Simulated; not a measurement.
# Is Hf3AgN antiperovskite a stable metal?

Question: is the lattice of Hf3AgN antiperovskite stable, and if so, what are its coupling constant and resistivity?

Method: DFT PBE, scalar-relativistic, plane waves, PAW.

The structure was built from a prototype and need not be the compound's stable phase.

### 1. Set-up

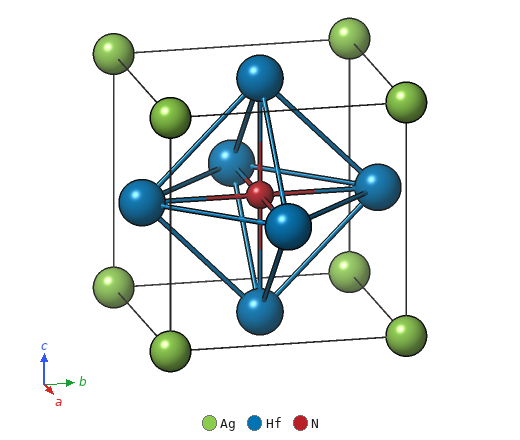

Start, viewed slightly off an axis; silver green, hafnium blue, nitrogen red. Some periodic images of atoms are drawn too.

### 2. Relaxation

Lattice constant and positions set the bands and the force constants, so the cell is relaxed first.

input.yaml

```yaml
crystal:
  lattice:
    - [4.45545, 0.0, 0.0]
    - [0.0, 4.45545, 0.0]
    - [0.0, 0.0, 4.45545]
  atoms:
    - { symbol: Ag, position: [0.0, 0.0, 0.0] }
    - { symbol: Hf, position: [0.5, 0.5, 0.0] }
    - { symbol: Hf, position: [0.5, 0.0, 0.5] }
    - { symbol: Hf, position: [0.0, 0.5, 0.5] }
    - { symbol: "N", position: [0.5, 0.5, 0.5] }
kpoints:
  mp_grid: { grid: [6, 6, 6] }
hamiltonian:
  xc: pbe
scf:
  occupations: { method: gaussian, width: 0.1 }
output:
  forces: true
  stress: true
  eigenvalues: true
relax:
  adjacent_minimum: "off"
  f_tol: 0.005
  max_steps: 80
  cell: { stress_tol: 0.05 }
```

On the command line:

```console
> dft run input.yaml --threads 4 --pin off --max-ram 16384MiB --backend cpu --events-out ev --progress --plain --runs-dir out
```

Numbers of over 12 decimals in the logs are rounded to 6 here.

Log:

```text
Engine: dft, aarch64-unknown-linux-gnu
Pseudopotentials: kind: paw
Pseudopotential: Ag, paw, valence charge 19, recommended cutoff 420 eV (normal), Ag.paw
Pseudopotential: Hf, paw, valence charge 26, recommended cutoff 420 eV (normal), Hf.paw
Pseudopotential: N, paw, valence charge 5, recommended cutoff 420 eV (normal), N.paw
Functional definition: PBE
  parameter kappa = 0.804
  parameter beta = 0.066725
  exchange = pbe_x(kappa = kappa, mu = beta*pi^2/3)
  correlation = pbe_c(beta = beta)
Crystal: 5 atoms, lattice volume = 88.445 Å³
Basis set: ecut = 420 eV, 1743 PW (Γ), exchange–correlation on 60×60×60 points (8 copies of the dense FFT grid, shifted against one another)
Bands: 62, of which v1, the nominal top of the filled ones, is band 51 counted from 1 (50 counted from 0)
Symmetry: 48 space group operations
Space group: Pm-3m (ITA 221), of the structure as read, at distance tolerance 4.5e-5 Å
k-points: 20 of 216
Non-local potential: Ag, projectors of the file, l = 0: 3, l = 1: 2, l = 2: 2, l = 3: 1
Non-local potential: Hf, projectors of the file, l = 0: 3, l = 1: 2, l = 2: 2, l = 3: 3
Non-local potential: N, projectors of the file, l = 0: 2, l = 1: 2, l = 2: 1
PAW form: soft (Blöchl's): semilocal exchange-correlation on the pseudo side does not see the compensation charge
PAW one-centre angular grid: Ag, 590 points (default); XC on 64 Gauss nodes
PAW one-centre angular grid: Hf, 590 points (default); XC on 64 Gauss nodes
PAW one-centre angular grid: N, 110 points (default); XC on 64 Gauss nodes
Initial density: superposition of atomic densities (neutral atoms: chi_scale 0, normalization atom), corrected by the library's trained network
Initial wavefunctions: pseudopotential atomic-orbital guess
Functional: x = pbe(κ = 0.804, μ = 0.219515), c = pbe(β = 0.066725)
SCF iter   1: F=—  HF=-55142.089549 eV  |F-HF|=—  |Δ(HF+E_count)|=         —  Δρ=4.51e-3  dr2=2.35e-2  ethr=1.77e-3  ⟨swp⟩=5.0  Hψ=3641  notcnv=0  defer=6
preconditioner: auto → Kerker (q_TF=auto, 2.794 Å⁻¹)  [metal: Δε(μ)=0.017 eV  Ē_g=16.696 eV  σ=0.100 eV  W_gap=0.09  n_scr=26 (ndim 8)  ℏωp=37.0 eV  f_vac=0.000  D(μ)=4.22/eV (n_scr^D=32)]
SCF iter   2: F=—  HF=-55142.086794 eV  |F-HF|=—  |Δ(HF+E_count)|=   2.75e-3  Δρ=2.87e-3  dr2=1.13e-2  ethr=2.31e-5  ⟨swp⟩=1.9  Hψ=1695  notcnv=0  defer=10
SCF iter   3: F=—  HF=-55142.084331 eV  |F-HF|=—  |Δ(HF+E_count)|=   2.46e-3  Δρ=8.97e-4  dr2=8.26e-4  ethr=1.11e-5  ⟨swp⟩=2.8  Hψ=1932  notcnv=0  defer=10
SCF iter   4: F=—  HF=-55142.083979 eV  |F-HF|=—  |Δ(HF+E_count)|=   3.52e-4  Δρ=4.11e-4  dr2=1.14e-4  ethr=8.10e-7  ⟨swp⟩=2.0  Hψ=2031  notcnv=0  defer=10
SCF iter   5: F=—  HF=-55142.083946 eV  |F-HF|=—  |Δ(HF+E_count)|=   3.28e-5  Δρ=1.49e-4  dr2=2.54e-5  ethr=1.12e-7  ⟨swp⟩=2.0  Hψ=1849  notcnv=0  defer=10
SCF iter   6: F=—  HF=-55142.084163 eV  |F-HF|=—  |Δ(HF+E_count)|=   2.17e-4  Δρ=5.52e-5  dr2=2.61e-6  ethr=2.49e-8  ⟨swp⟩=2.1  Hψ=2171  notcnv=0  defer=10
SCF iter   7: F=—  HF=-55142.084163 eV  |F-HF|=—  |Δ(HF+E_count)|=   1.71e-8  Δρ=1.60e-5  dr2=1.93e-7  ethr=2.56e-9  ⟨swp⟩=2.0  Hψ=1957  notcnv=0  defer=10
SCF iter   8: F=-55142.084163 eV  HF=-55142.084163 eV  |F-HF|=1.78e-8  |Δ(HF+E_count)|=   4.51e-9  Δρ=5.34e-6  dr2=2.40e-8  ethr=9.80e-11  ⟨swp⟩=9.2  Hψ=5436  notcnv=0
SCF 1 converged in 8 iterations: F = -55142.084163 eV  dr2 = 2.40e-8
  greatest PAW one-centre occupation: 1.001 electrons in one spin orbital (limit 2), on the Ag atom at site 0 (counted from 0), in its partial waves of l = 0
relax step   1: F+E_penalty+E_count = -55142.08416346 eV  Δ(F+E_penalty+E_count) = +0.000e0 eV  max|allowed force component| = 5.774e-29 eV/Å  Δτ_max = 0.0000 Å  P = -2.645 GPa  Ω = 88.445 Å³  (8 SCF iters, dr2 threshold 1.00e-7 eV, accepted)
Crystal: 5 atoms, lattice volume = 85.400 Å³
Initial density: handed on by an earlier stage of this run
Initial wavefunctions: those handed on with the density
iter 1 solved again at ethr=8.97e-5 eV; its pass at ethr=3.10e-3 eV (dr2=9.15e-2 eV) is discarded
SCF iter   1: F=—  HF=-55142.104530 eV  |F-HF|=—  |Δ(HF+E_count)|=         —  Δρ=7.61e-3  dr2=9.18e-2  ethr=8.97e-5  ⟨swp⟩=1.4  Hψ=4939  notcnv=0
preconditioner: auto → Kerker (q_TF=auto, 2.810 Å⁻¹)  [metal: Δε(μ)=0.012 eV  Ē_g=16.780 eV  σ=0.100 eV  W_gap=0.07  n_scr=26 (ndim 8)  ℏωp=37.7 eV  f_vac=0.000  D(μ)=4.99/eV (n_scr^D=56)]
SCF iter   2: F=—  HF=-55142.088600 eV  |F-HF|=—  |Δ(HF+E_count)|=   1.59e-2  Δρ=2.12e-3  dr2=8.81e-3  ethr=8.97e-5  ⟨swp⟩=2.0  Hψ=1464  notcnv=0
SCF iter   3: F=—  HF=-55142.086993 eV  |F-HF|=—  |Δ(HF+E_count)|=   1.61e-3  Δρ=1.21e-3  dr2=2.79e-3  ethr=8.64e-6  ⟨swp⟩=1.5  Hψ=1315  notcnv=0
SCF iter   4: F=—  HF=-55142.086227 eV  |F-HF|=—  |Δ(HF+E_count)|=   7.66e-4  Δρ=2.78e-4  dr2=1.06e-4  ethr=2.73e-6  ⟨swp⟩=2.0  Hψ=2243  notcnv=0
SCF iter   5: F=—  HF=-55142.086523 eV  |F-HF|=—  |Δ(HF+E_count)|=   2.96e-4  Δρ=1.30e-4  dr2=1.47e-5  ethr=1.04e-7  ⟨swp⟩=2.0  Hψ=2013  notcnv=0
SCF iter   6: F=—  HF=-55142.086518 eV  |F-HF|=—  |Δ(HF+E_count)|=   4.91e-6  Δρ=8.08e-5  dr2=4.27e-6  ethr=1.44e-8  ⟨swp⟩=2.0  Hψ=2167  notcnv=0
SCF iter   7: F=—  HF=-55142.086515 eV  |F-HF|=—  |Δ(HF+E_count)|=   2.78e-6  Δρ=2.51e-5  dr2=6.38e-7  ethr=4.19e-9  ⟨swp⟩=2.0  Hψ=2116  notcnv=0
SCF iter   8: F=-55142.086515 eV  HF=-55142.086515 eV  |F-HF|=3.64e-9  |Δ(HF+E_count)|=   1.69e-7  Δρ=6.80e-6  dr2=3.27e-8  ethr=4.90e-10  ⟨swp⟩=6.8  Hψ=4910  notcnv=0
SCF 2 converged in 8 iterations: F = -55142.086515 eV  dr2 = 3.27e-8
relax step   2: F+E_penalty+E_count = -55142.08651507 eV  Δ(F+E_penalty+E_count) = -2.352e-3 eV  max|allowed force component| = 2.183e-29 eV/Å  Δτ_max = 0.0000 Å  P = +2.901 GPa  Ω = 85.400 Å³  energy of the carried Pulay correction = +3.162e-3 eV  (8 SCF iters, dr2 threshold 5.00e-7 eV, rejected (line search))
Crystal: 5 atoms, lattice volume = 86.966 Å³
iter 1 solved again at ethr=2.37e-5 eV; its pass at ethr=3.10e-3 eV (dr2=2.42e-2 eV) is discarded
SCF iter   1: F=—  HF=-55142.103316 eV  |F-HF|=—  |Δ(HF+E_count)|=         —  Δρ=3.91e-3  dr2=2.48e-2  ethr=2.37e-5  ⟨swp⟩=1.1  Hψ=4834  notcnv=0
preconditioner: auto → Kerker (q_TF=auto, 2.802 Å⁻¹)  [metal: Δε(μ)=0.073 eV  Ē_g=16.766 eV  σ=0.100 eV  W_gap=0.37  n_scr=26 (ndim 8)  ℏωp=37.4 eV  f_vac=0.000  D(μ)=4.33/eV (n_scr^D=32)]
SCF iter   2: F=—  HF=-55142.098911 eV  |F-HF|=—  |Δ(HF+E_count)|=   4.41e-3  Δρ=1.12e-3  dr2=2.73e-3  ethr=2.37e-5  ⟨swp⟩=2.0  Hψ=1437  notcnv=0
SCF iter   3: F=—  HF=-55142.098404 eV  |F-HF|=—  |Δ(HF+E_count)|=   5.07e-4  Δρ=6.40e-4  dr2=7.94e-4  ethr=2.68e-6  ⟨swp⟩=1.9  Hψ=1295  notcnv=0
SCF iter   4: F=—  HF=-55142.098185 eV  |F-HF|=—  |Δ(HF+E_count)|=   2.20e-4  Δρ=1.44e-4  dr2=2.99e-5  ethr=7.78e-7  ⟨swp⟩=2.0  Hψ=2261  notcnv=0
SCF iter   5: F=—  HF=-55142.098463 eV  |F-HF|=—  |Δ(HF+E_count)|=   2.79e-4  Δρ=7.82e-5  dr2=5.71e-6  ethr=2.93e-8  ⟨swp⟩=2.0  Hψ=2056  notcnv=0
SCF iter   6: F=—  HF=-55142.098438 eV  |F-HF|=—  |Δ(HF+E_count)|=   2.50e-5  Δρ=4.08e-5  dr2=1.08e-6  ethr=5.60e-9  ⟨swp⟩=2.0  Hψ=2242  notcnv=0
SCF iter   7: F=—  HF=-55142.098438 eV  |F-HF|=—  |Δ(HF+E_count)|=   2.15e-7  Δρ=1.19e-5  dr2=1.69e-7  ethr=1.06e-9  ⟨swp⟩=2.1  Hψ=2099  notcnv=0
SCF iter   8: F=—  HF=-55142.098438 eV  |F-HF|=—  |Δ(HF+E_count)|=   3.96e-8  Δρ=3.59e-6  dr2=7.80e-9  ethr=1.65e-10  ⟨swp⟩=2.0  Hψ=2199  notcnv=0
SCF iter   9: F=—  HF=-55142.098438 eV  |F-HF|=—  |Δ(HF+E_count)|=   5.31e-9  Δρ=1.09e-6  dr2=7.94e-10  ethr=7.65e-12  ⟨swp⟩=2.0  Hψ=2245  notcnv=0
SCF iter  10: F=—  HF=-55142.098438 eV  |F-HF|=—  |Δ(HF+E_count)|=  1.60e-10  Δρ=2.51e-7  dr2=3.27e-11  ethr=1.00e-12  ⟨swp⟩=4.0  Hψ=5545  notcnv=0
SCF iter  11: F=-55142.098438 eV  HF=-55142.098438 eV  |F-HF|=1.46e-11  |Δ(HF+E_count)|=  2.91e-11  Δρ=6.19e-8  dr2=3.40e-12  ethr=1.00e-12  ⟨swp⟩=4.0  Hψ=4230  notcnv=0
SCF 3 converged in 11 iterations: F = -55142.098438 eV  dr2 = 3.40e-12
relax step   3: F+E_penalty+E_count = -55142.09843805 eV  Δ(F+E_penalty+E_count) = -1.427e-2 eV  max|allowed force component| = 6.469e-30 eV/Å  Δτ_max = 0.0000 Å  P = -0.079 GPa  Ω = 86.966 Å³  energy of the carried Pulay correction = +1.522e-3 eV  (11 SCF iters, accepted)
[...]
relax step   4: F+E_penalty+E_count = -55142.09849507 eV  Δ(F+E_penalty+E_count) = -5.702e-5 eV  max|allowed force component| = 2.046e-29 eV/Å  Δτ_max = 0.0000 Å  P = +0.002 GPa  Ω = 86.922 Å³  energy of the carried Pulay correction = +1.569e-3 eV  (5 SCF iters, dr2 threshold 1.55e-8 eV, accepted)
Initial wavefunctions: pseudopotential atomic-orbital guess (no wavefunctions were taken with the density)
iter 1 solved again at ethr=1.67e-8 eV; its pass at ethr=3.10e-3 eV (dr2=1.71e-5 eV) is discarded
SCF iter   1: F=—  HF=-55142.096760 eV  |F-HF|=—  |Δ(HF+E_count)|=         —  Δρ=5.91e-5  dr2=6.03e-7  ethr=1.67e-8  ⟨swp⟩=3.8  Hψ=7450  notcnv=0
SCF iter   2: F=—  HF=-55142.097005 eV  |F-HF|=—  |Δ(HF+E_count)|=   2.46e-4  Δρ=3.09e-5  dr2=2.88e-7  ethr=5.91e-10  ⟨swp⟩=3.2  Hψ=2428  notcnv=0
SCF iter   3: F=—  HF=-55142.097005 eV  |F-HF|=—  |Δ(HF+E_count)|=   7.34e-8  Δρ=1.81e-5  dr2=7.27e-8  ethr=2.83e-10  ⟨swp⟩=2.0  Hψ=1892  notcnv=0
SCF iter   4: F=—  HF=-55142.097005 eV  |F-HF|=—  |Δ(HF+E_count)|=   6.73e-8  Δρ=4.20e-6  dr2=1.02e-8  ethr=7.13e-11  ⟨swp⟩=2.3  Hψ=1976  notcnv=0
SCF iter   5: F=—  HF=-55142.097005 eV  |F-HF|=—  |Δ(HF+E_count)|=   2.79e-9  Δρ=1.06e-6  dr2=6.70e-10  ethr=1.00e-11  ⟨swp⟩=2.4  Hψ=2061  notcnv=0
SCF iter   6: F=—  HF=-55142.097005 eV  |F-HF|=—  |Δ(HF+E_count)|=  4.37e-10  Δρ=4.13e-7  dr2=1.72e-10  ethr=1.00e-12  ⟨swp⟩=2.0  Hψ=2210  notcnv=0
SCF iter   7: F=-55142.097005 eV  HF=-55142.097005 eV  |F-HF|=6.55e-11  |Δ(HF+E_count)|=  2.18e-11  Δρ=1.90e-7  dr2=4.61e-11  ethr=1.00e-12  ⟨swp⟩=5.3  Hψ=4705  notcnv=0
SCF 5 converged in 7 iterations: F = -55142.097005 eV  dr2 = 4.61e-11
relax step   5: F+E_penalty+E_count = -55142.09700532 eV  Δ(F+E_penalty+E_count) = +1.490e-3 eV  max|allowed force component| = 1.362e-29 eV/Å  Δτ_max = 0.0000 Å  P = -0.014 GPa  Ω = 86.922 Å³  stress off target by 1.39e-2 GPa  SCF on the basis re-selected at this cell (its energy is not comparable with the rows above)  (7 SCF iters)
basis re-selected at this cell: Δ(F+E_penalty+E_count) = +1.490e-3 eV, ΔP = -0.016 GPa vs the last step (what re-selecting the basis moved, of the pressure what is left beyond the Pulay correction that the steps carried, after the strain that the cell walked since its last selection, with what the two solves' SCF thresholds leave and, on support functions, any second-order correction that the steps lacked; it is no m [...]
SCF converged after 7 iterations
Free energy (F): -55142.097005 eV
Harris-Foulkes:  -55142.097005 eV  (|F-HF|=6.55e-11)
Internal energy: -55142.074321 eV  (E = F + TS)
E sigma→0 (E₀):  -55142.085663 eV
Entropy (-TS):   -0.022684 eV (-4.537 meV/atom)
Fermi energy:    19.813734 eV
--- Per-component energies (eV) ---
  E_band       = -68.753994
  E_kinetic    = 1927.441171
  E_local      = -17593.716182  (includes V_loc(G=0)·N_el)
  E_nonlocal   = -3610.893561
  E_hartree    = 8237.166322
  E_xc         = -1146.077190
  E_vxc        = -1111.491276  (∫ρ·V_xc dr)
  E_paw        = -24807.808278  (= ΣΔE_a)
  E_vpaw       = 3845.572776  (= ΣTr[D̂ρ^β])
  E_aug_tail   = 0.000417  (compensation charges beyond the density's cutoff)
  E_ewald      = -18148.187019
  E_smearing   = -0.022684  (= −TS)
  E_closure    = -0.000000  (closes the sum)
  Σ components = -55142.097005   (vs F -55142.097005, Δ=0.00e0)
--- Forces (eV/Å), atoms counted from 1 ---
  atom   1  Ag    -0.00000000    -0.00000000     0.00000000
  atom   2  Hf    -0.00000000    -0.00000000     0.00000000
  atom   3  Hf     0.00000000    -0.00000000     0.00000000
  atom   4  Hf    -0.00000000     0.00000000    -0.00000000
  atom   5  N     -0.00000000    -0.00000000     0.00000000
  max |Σ_I F_I| component: 1.60e-29 eV/Å
--- Stress (GPa, compression-positive) ---
       -0.013897      -0.000000       0.000000
       -0.000000      -0.013897      -0.000000
       -0.000000      -0.000000      -0.013897
  P = ⅓ Tr σ = -0.0139 GPa (-0.139 kbar)
--- Band table (eV; the first three rows and the last of 20) ---
  k-point 0: bands = [... 47 lower, 18.3913, 18.3913, 18.3913, 19.0306, 19.0306, 22.7477, 22.7477, 22.7477, ... 7 higher]
  k-point 1: bands = [... 47 lower, 18.3767, 18.5632, 18.5632, 18.6708, 19.2332, 21.7765, 21.9647, 21.9647, ... 7 higher]
  k-point 2: bands = [... 47 lower, 17.4605, 18.3444, 18.7070, 18.7070, 19.8501, 21.0176, 21.8699, 21.8699, ... 7 higher]
  k-point 19: bands = [... 47 lower, 19.6919, 19.6919, 19.6919, 20.4373, 20.4373, 20.4373, 20.5954, 20.5954, ... 7 higher]
--- Relaxed structure (4 steps of the walk, 3 accepted, 1 SCFs on fresh bases) ---
  F+E_penalty+E_count = -55142.09700532 eV   max|allowed force component| = 1.362e-29 eV/Å   (the final SCF, on the basis selected at the relaxed cell)
  cell:  # Å, volume = 86.9215 Å³
    - [4.429715, 0, 0]
    - [0, 4.429715, 0.0]
    - [0, 0.0, 4.429715]
  atoms:
    - { symbol: Ag, position: [0, 0, 0] }
    - { symbol: Hf, position: [0.5, 0.5, 0] }
    - { symbol: Hf, position: [0.5, 0, 0.5] }
    - { symbol: Hf, position: [0, 0.5, 0.5] }
    - { symbol: N, position: [0.5, 0.5, 0.5] }
```

Elapsed: 10 s, on 4 threads of Arm Neoverse V1, shared host; peak memory 0.51 GiB.

Relaxation path:

```csv
step,energy less that of the first step (eV),largest force component (eV/Å),pressure (GPa),volume (Å³)
1,0.0000,0.0000,-2.65,88.45
2,-0.0024,0.0000,2.90,85.40
3,-0.0143,0.0000,-0.08,86.97
4,-0.0143,0.0000,0.00,86.92
5*,-0.0128,0.0000,-0.01,86.92
```

Relaxation steps marked * repeat the geometry before them on a plane-wave basis chosen anew for their cell, so energy and pressure can jump there. Relaxation step 2 was tried and not accepted.

Forces are held to the 48 operations that the run works with; a distortion that breaks them can't arise in this run.

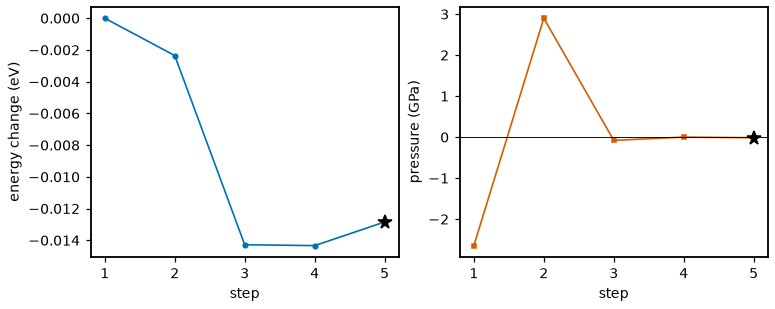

Energy and pressure along the relaxation. Stars mark steps on a basis chosen anew.

```csv
"conventional cell, symmetrised",before,after,change
a (Å),4.455,4.430,-0.6 %
b (Å),4.455,4.430,-0.6 %
c (Å),4.455,4.430,-0.6 %
volume (Å³/atom),17.69,17.38,-1.7 %
```

This step gave:

| Quantity | Value |
| --- | --- |
| pressure | -0.01390 GPa |
| volume per atom | 17.38 Å³ |
| metallic on mesh | yes |
| gap on the k-mesh | 0 eV |

The largest force is now zero by symmetry and the largest stress component 0.014 GPa, small enough for phonons.

(Continued in part 2 of 3.)

[Logs are printed without paths, hosts, clocks, repeated set-up lines and the standing remarks that a program may print on its own settings, such as how far it seeks lower states.]

[Hosts, paths, dates, database ids (printed as entryN), source tags and the programs' standing remarks are cut or masked in the printed files.]
